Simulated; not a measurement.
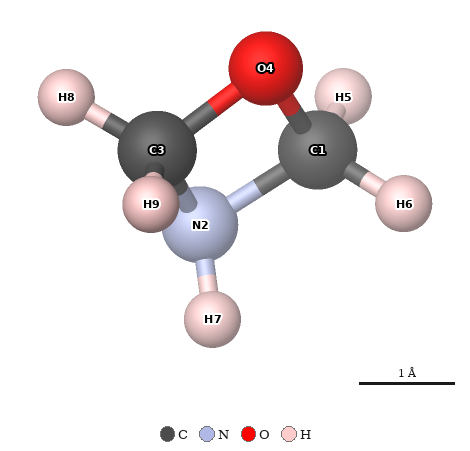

**Figure 1.** The starting structure (ball-and-stick view, seen at a tilt; atoms are numbered from 1 in the order of the input). Bond lengths as drawn: C–H 1.12 Å, C–N 1.47 Å, C–O 1.43 Å and H–N 1.03 Å.

Geometry relaxation of C2H5NO

The run: geometry relaxation of C2H5NO, SMILES C1NCO1. Method and program: RKS PBE0-D4/def2-SVP.

Figures and captions count atoms from 1; the log counts them from 0 in places.

Input
```yaml
crystal:
  periodic: [false, false, false]
  atoms:
    - { symbol: C, position_ang: [-0.144716, 0.793937, -0.617495] }
    - { symbol: "N", position_ang: [0.71777, -0.384731, -0.438819] }
    - { symbol: C, position_ang: [-0.226513, -0.780603, 0.61788] }
    - { symbol: O, position_ang: [-1.131645, 0.281211, 0.287466] }
    - { symbol: H, position_ang: [-0.551411, 0.930957, -1.649156] }
    - { symbol: H, position_ang: [0.296269, 1.769262, -0.280353] }
    - { symbol: H, position_ang: [1.654018, -0.157083, -0.086684] }
    - { symbol: H, position_ang: [-0.692626, -1.787193, 0.48348] }
    - { symbol: H, position_ang: [0.167355, -0.712057, 1.666481] }
basis:
  gaussian: { orbitals: def2-SVP }
hamiltonian:
  xc: pbe0
  dispersion: d4
output:
  forces: true
relax:
  f_tol: 0.003
  max_steps: 120
```

Run as:
```bash
dft run input.yaml --threads 1 --pin off --max-ram 2560MiB --backend cpu --events-out ev --progress --plain --runs-dir out
```

Output
```
The last accepted step is kept in [file] (removed where the run ends without a failure and the disk answers)
Engine: dft, aarch64-unknown-linux-gnu
Functional definition: PBE0
  parameter a = 0.25
  parameter kappa = 0.804
  parameter beta = 0.06672455060314922
  exchange = (1 - a)*pbe_x(kappa = kappa, mu = beta*pi^2/3) + a*exact_x
  correlation = pbe_c(beta = beta)
913 factors; integrals over basis functions are off by at most 4.5e-4 eV
mean field evaluation 1: about -5676.6926 eV, gradient 4.1e1 eV
mean field evaluation 2: about -5675.3056 eV, gradient 4.9e1 eV
mean field evaluation 4: about -5680.1806 eV, gradient 2.2e0 eV
mean field evaluation 8: about -5680.1880 eV, gradient 1.1e-2 eV
mean field -5680.18800321 eV, -208.7430589483 hartree, gradient 7.0e-5 eV, S^2 0.000000; 0 other end points of the search recorded, 0 dependent functions left out
the calculation of the forces begins
reference -5680.18802341 eV, -208.7430596905 hartree; 16, 16 occupied and 65, 65 virtual orbitals, 913 factors
relax step   1: F+E_penalty+E_count = -5680.29302474 eV  Δ(F+E_penalty+E_count) = +0.000e0 eV  max|allowed force component| = 8.391e-1 eV/Å  Δτ_max = 0.0000 Å  (22 SCF iters, accepted)
these checks for a lower state are left out or cut short: starts, cluster_reference, orbital_swaps, neighbouring_geometries, increment
913 factors; integrals over basis functions are off by at most 4.3e-4 eV
mean field evaluation 16: about -5680.2102 eV, gradient 3.8e-2 eV
mean field -5680.21023755 eV, -208.7438760452 hartree, gradient 3.1e-5 eV, S^2 0.000000; 0 other end points of the search recorded, 0 dependent functions left out
the calculation of the forces begins
reference -5680.21025764 eV, -208.7438767834 hartree; 16, 16 occupied and 65, 65 virtual orbitals, 913 factors
relax step   2: F+E_penalty+E_count = -5680.31542031 eV  Δ(F+E_penalty+E_count) = -2.240e-2 eV  max|allowed force component| = 3.287e-1 eV/Å  Δτ_max = 0.0155 Å  (24 SCF iters, accepted)
these checks for a lower state are left out or cut short: starts, cluster_reference, orbital_swaps, neighbouring_geometries, increment
913 factors; integrals over basis functions are off by at most 4.2e-4 eV
mean field -5680.21374601 eV, -208.7440049788 hartree, gradient 3.1e-5 eV, S^2 0.000000; 0 other end points of the search recorded, 0 dependent functions left out
the calculation of the forces begins
reference -5680.21376601 eV, -208.7440057138 hartree; 16, 16 occupied and 65, 65 virtual orbitals, 913 factors
relax step   3: F+E_penalty+E_count = -5680.31903135 eV  Δ(F+E_penalty+E_count) = -3.611e-3 eV  max|allowed force component| = 3.042e-2 eV/Å  Δτ_max = 0.0104 Å  (24 SCF iters, accepted)
these checks for a lower state are left out or cut short: starts, cluster_reference, orbital_swaps, neighbouring_geometries, increment
913 factors; integrals over basis functions are off by at most 4.2e-4 eV
mean field -5680.21389691 eV, -208.7440105242 hartree, gradient 1.8e-5 eV, S^2 0.000000; 0 other end points of the search recorded, 0 dependent functions left out
the calculation of the forces begins
reference -5680.21391690 eV, -208.7440112588 hartree; 16, 16 occupied and 65, 65 virtual orbitals, 913 factors
relax step   4: F+E_penalty+E_count = -5680.31918016 eV  Δ(F+E_penalty+E_count) = -1.488e-4 eV  max|allowed force component| = 9.417e-3 eV/Å  Δτ_max = 0.0040 Å  (21 SCF iters, accepted)
these checks for a lower state are left out or cut short: starts, cluster_reference, orbital_swaps, neighbouring_geometries, increment
913 factors; integrals over basis functions are off by at most 4.2e-4 eV
mean field evaluation 32: about -5680.2140 eV, gradient 4.5e-4 eV
mean field -5680.21397595 eV, -208.7440134290 hartree, gradient 1.6e-5 eV, S^2 0.000000; 0 other end points of the search recorded, 0 dependent functions left out
the calculation of the forces begins
reference -5680.21399594 eV, -208.7440141634 hartree; 16, 16 occupied and 65, 65 virtual orbitals, 913 factors
relax step   5: F+E_penalty+E_count = -5680.31925435 eV  Δ(F+E_penalty+E_count) = -7.419e-5 eV  max|allowed force component| = 1.016e-2 eV/Å  Δτ_max = 0.0056 Å  (21 SCF iters, accepted)
these checks for a lower state are left out or cut short: starts, cluster_reference, orbital_swaps, neighbouring_geometries, increment
913 factors; integrals over basis functions are off by at most 4.2e-4 eV
mean field -5680.21397073 eV, -208.7440132370 hartree, gradient 3.1e-5 eV, S^2 0.000000; 0 other end points of the search recorded, 0 dependent functions left out
the calculation of the forces begins
reference -5680.21399070 eV, -208.7440139710 hartree; 16, 16 occupied and 65, 65 virtual orbitals, 913 factors
relax step   6: F+E_penalty+E_count = -5680.31924245 eV  Δ(F+E_penalty+E_count) = +1.190e-5 eV  max|allowed force component| = 2.069e-2 eV/Å  Δτ_max = 0.0054 Å  (24 SCF iters, rejected (line search))
these checks for a lower state are left out or cut short: starts, cluster_reference, orbital_swaps, neighbouring_geometries, increment
913 factors; integrals over basis functions are off by at most 4.2e-4 eV
mean field -5680.21399981 eV, -208.7440143055 hartree, gradient 8.8e-5 eV, S^2 0.000000; 0 other end points of the search recorded, 0 dependent functions left out
the calculation of the forces begins
reference -5680.21401979 eV, -208.7440150399 hartree; 16, 16 occupied and 65, 65 virtual orbitals, 913 factors
relax step   7: F+E_penalty+E_count = -5680.31927339 eV  Δ(F+E_penalty+E_count) = -1.905e-5 eV  max|allowed force component| = 1.160e-3 eV/Å  Δτ_max = 0.0026 Å  (18 SCF iters, accepted)
```

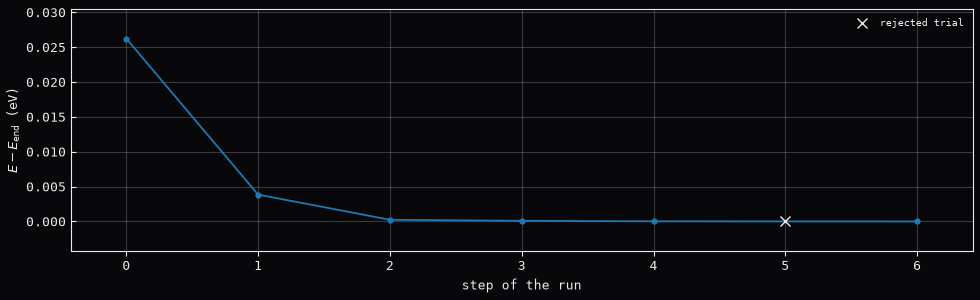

**Figure 2.** Progress of the relaxation, step by step (the first geometry is step 0 here and step 1 in the log).

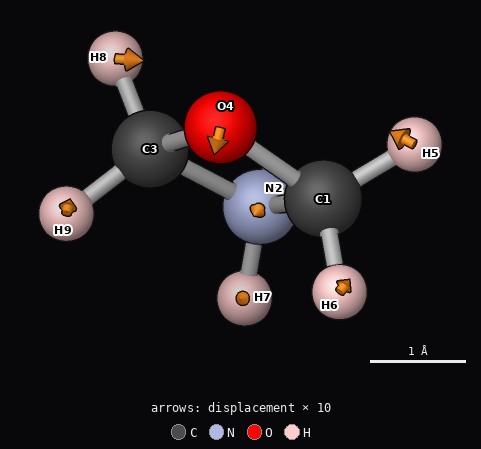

**Figure 3.** The starting structure with the displacements as orange arrows, magnified 10 times (ball-and-stick view, seen at a tilt). The two geometries are laid on each other by the best rigid fit. Over 6 geometry steps the energy falls by 0.026 eV. The largest force component goes from 0.84 to 0.0012 eV/Å. The line search rejected the trial step at point 5 (counted from 0) and went back. The largest moves after the best rigid fit, 0.033 Å, are those of H5 and H8. Largest moves by element: H 0.033 Å, O 0.031 Å, N 0.018 Å, C 0.008 Å. Distances before and after: C1–O4 1.434 → 1.417 Å, C1–N2 1.471 → 1.459 Å, C1–H5 1.117 → 1.107 Å, N2–H7 1.026 → 1.016 Å. (Atoms are counted from 1 in the order of the input.)

```
913 factors; integrals over basis functions are off by at most 4.2e-4 eV
mean field -5680.21399981 eV, -208.7440143055 hartree, gradient 8.8e-5 eV, S^2 0.000000; 1 other end points of the search recorded, 0 dependent functions left out
the calculation of the forces begins
reference -5680.21401979 eV, -208.7440150399 hartree; 16, 16 occupied and 65, 65 virtual orbitals, 913 factors
Total energy: -5680.31929338 eV, -208.7478837729 hartree
Atom 0 at    -0.144132     0.788449    -0.612312 Å, force    -0.000871    -0.000142    -0.000266 eV/Å
Atom 1 at     0.717936    -0.373891    -0.425005 Å, force    -0.000771     0.000871     0.001061 eV/Å
Atom 2 at    -0.225324    -0.774327     0.613836 Å, force    -0.000872    -0.000168    -0.000246 eV/Å
Atom 3 at    -1.106054     0.291366     0.302113 Å, force     0.000802     0.000556     0.000761 eV/Å
Atom 4 at    -0.556909     0.902470    -1.633164 Å, force    -0.000625    -0.000905    -0.000951 eV/Å
Atom 5 at     0.290847     1.760942    -0.297817 Å, force     0.000895     0.000006     0.000055 eV/Å
Atom 6 at     1.646007    -0.150026    -0.078226 Å, force     0.001160     0.000456     0.000658 eV/Å
Atom 7 at    -0.695474    -1.764597     0.459408 Å, force    -0.000612    -0.000669    -0.001136 eV/Å
Atom 8 at     0.161605    -0.726687     1.653967 Å, force     0.000894    -0.000005     0.000064 eV/Å
Dipole moment:     0.361101     0.073483     0.117568 e Å
```

Trajectory as extended XYZ (Å, eV, eV/Å), 7 frames, from step=1 to step=7
```
9
Properties=species:S:1:pos:R:3:forces:R:3 step=1 energy=-5680.29302
C    -0.1447    0.7939   -0.6175   -0.1483  -0.1155   0.1046
N     0.7178   -0.3847   -0.4388   -0.1674   0.3325   0.4119
C    -0.2265   -0.7806    0.6179   -0.1357   0.1375  -0.0940
O    -1.1316    0.2812    0.2875    0.8391  -0.2055  -0.2061
H    -0.5514    0.9310   -1.6492    0.1252  -0.0800   0.3304
H     0.2963    1.7693   -0.2804   -0.1514  -0.3336  -0.0688
H     1.6540   -0.1571   -0.0867   -0.3753  -0.0890  -0.1382
H    -0.6926   -1.7872    0.4835    0.1468   0.3318   0.0079
H     0.1674   -0.7121    1.6665   -0.1330   0.0217  -0.3476
9
Properties=species:S:1:pos:R:3:forces:R:3 step=2 energy=-5680.31542
C    -0.1437    0.7906   -0.6158   -0.0935  -0.1316   0.1383
N     0.7157   -0.3807   -0.4338   -0.0676   0.1280   0.1583
C    -0.2253   -0.7782    0.6151   -0.0781   0.1709  -0.0990
O    -1.1181    0.2838    0.2916    0.3287  -0.0921  -0.0956
H    -0.5516    0.9191   -1.6392    0.0361  -0.0183   0.0811
H     0.2932    1.7592   -0.2821   -0.0373  -0.0853  -0.0377
H     1.6450   -0.1540   -0.0833   -0.0961  -0.0384  -0.0553
H    -0.6916   -1.7747    0.4743    0.0413   0.0808   0.0035
H     0.1649   -0.7112    1.6561   -0.0336  -0.0140  -0.0936
9
Properties=species:S:1:pos:R:3:forces:R:3 step=3 energy=-5680.31903
C    -0.1443    0.7879   -0.6128   -0.0142  -0.0266   0.0240
N     0.7157   -0.3772   -0.4294   -0.0066   0.0188   0.0235
C    -0.2255   -0.7746    0.6132   -0.0113   0.0304  -0.0207
O    -1.1106    0.2860    0.2950    0.0244  -0.0084  -0.0090
H    -0.5528    0.9103   -1.6337   -0.0038   0.0055  -0.0132
H     0.2915    1.7559   -0.2867    0.0033   0.0168  -0.0104
H     1.6433   -0.1526   -0.0817    0.0111  -0.0085  -0.0101
H    -0.6919   -1.7672    0.4671   -0.0048  -0.0139   0.0020
H     0.1632   -0.7148    1.6517    0.0017  -0.0142   0.0140
9
Properties=species:S:1:pos:R:3:forces:R:3 step=4 energy=-5680.31918
C    -0.1444    0.7881   -0.6125    0.0028  -0.0059   0.0063
N     0.7163   -0.3759   -0.4277   -0.0014   0.0075   0.0094
C    -0.2256   -0.7744    0.6134    0.0035   0.0073  -0.0041
O    -1.1090    0.2873    0.2968   -0.0063   0.0016   0.0016
H    -0.5540    0.9084   -1.6337   -0.0023  -0.0004  -0.0064
H     0.2911    1.7577   -0.2902    0.0005   0.0072  -0.0053
H     1.6446   -0.1522   -0.0811    0.0061  -0.0044  -0.0053
H    -0.6929   -1.7667    0.4652   -0.0026  -0.0060  -0.0020
H     0.1624   -0.7186    1.6527   -0.0002  -0.0069   0.0057
9
Properties=species:S:1:pos:R:3:forces:R:3 step=5 energy=-5680.31925
C    -0.1442    0.7885   -0.6121   -0.0021  -0.0062  -0.0102
N     0.7173   -0.3744   -0.4256    0.0067   0.0033   0.0047
C    -0.2254   -0.7741    0.6139   -0.0022  -0.0082  -0.0086
O    -1.1070    0.2902    0.3006   -0.0042   0.0046   0.0056
H    -0.5560    0.9035   -1.6333    0.0007   0.0044   0.0023
H     0.2910    1.7600   -0.2954    0.0001   0.0052  -0.0021
H     1.6457   -0.1509   -0.0793    0.0008  -0.0009  -0.0011
H    -0.6947   -1.7650    0.4604    0.0006   0.0011   0.0048
H     0.1619   -0.7241    1.6537   -0.0004  -0.0032   0.0045
9
Properties=species:S:1:pos:R:3:forces:R:3 step=6 energy=-5680.31924 accepted=F
C    -0.1443    0.7881   -0.6129    0.0166   0.0122   0.0207
N     0.7190   -0.3729   -0.4237   -0.0149  -0.0139  -0.0186
C    -0.2255   -0.7748    0.6134    0.0167   0.0161   0.0176
O    -1.1046    0.2930    0.3043   -0.0073  -0.0044  -0.0061
H    -0.5589    0.9008   -1.6331    0.0013  -0.0074  -0.0029
H     0.2917    1.7610   -0.3007   -0.0052   0.0008  -0.0045
H     1.6463   -0.1480   -0.0756   -0.0034   0.0019   0.0021
H    -0.6974   -1.7640    0.4577    0.0016  -0.0011  -0.0078
H     0.1623   -0.7295    1.6534   -0.0054  -0.0042  -0.0005
9
Properties=species:S:1:pos:R:3:forces:R:3 step=7 energy=-5680.31927
C    -0.1441    0.7884   -0.6123   -0.0009  -0.0001  -0.0003
N     0.7179   -0.3739   -0.4250   -0.0008   0.0009   0.0011
C    -0.2253   -0.7743    0.6138   -0.0009  -0.0002  -0.0002
O    -1.1061    0.2914    0.3021    0.0008   0.0006   0.0008
H    -0.5569    0.9025   -1.6332   -0.0006  -0.0009  -0.0010
H     0.2908    1.7609   -0.2978    0.0009   0.0000   0.0001
H     1.6460   -0.1500   -0.0782    0.0012   0.0005   0.0007
H    -0.6955   -1.7646    0.4594   -0.0006  -0.0007  -0.0011
H     0.1616   -0.7267    1.6540    0.0009   0.0000   0.0001
```

Key numbers

| quantity | value |
| --- | --- |
| outcome | converged |
| total energy | −5680.3193 eV |
| mean-field energy | −5680.2140 eV |
| largest force (length of the vector) at the end | 0.002 eV/Å |
| hardware | 1 thread of Arm Neoverse V2, 24 GiB of memory available, shared host |
| wall time | 22 s |
| peak memory | 0.15 GiB |
